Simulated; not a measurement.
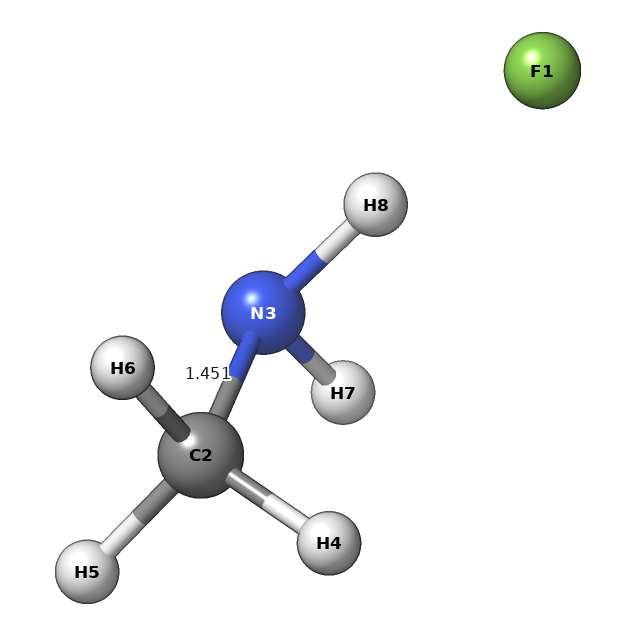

Bond lengths are marked in Å; every bond is drawn as one stick. Charge −1, singlet. The geometry was computed by an optimisation with PBE-D4/def2-SVPD. No frequency run is at hand to confirm it as a minimum.

Question: Assign a bond order to each marked bond.

Answer: C2–N3 single. This is one Lewis structure.

Question: Write the SMILES.

Answer: CN.[F-]

Time and hardware: the run behind this (8 atoms in its input) took 27 s (wall time) on 2 threads of Arm Neoverse V1. The host was shared with other jobs. The program was a development build.
